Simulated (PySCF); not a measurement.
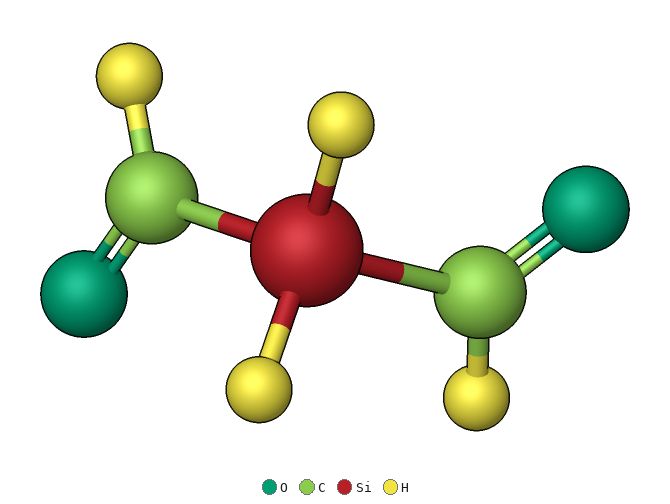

Simulated data, not a measurement (program: PySCF).

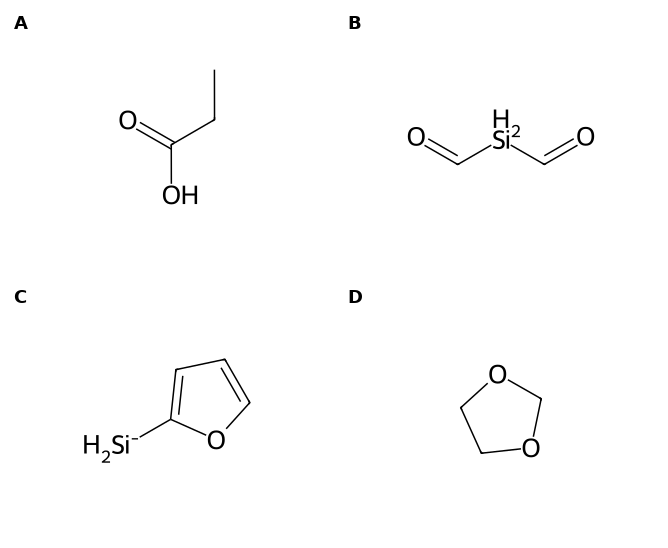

**Which structural formula matches the 3D model?**

B, `O=C[SiH2]C=O`.

Run times: 4 timed runs behind this (inputs of 9 to 11 atoms) took 12 to 35 s of wall time each, on one thread (processor not recorded).
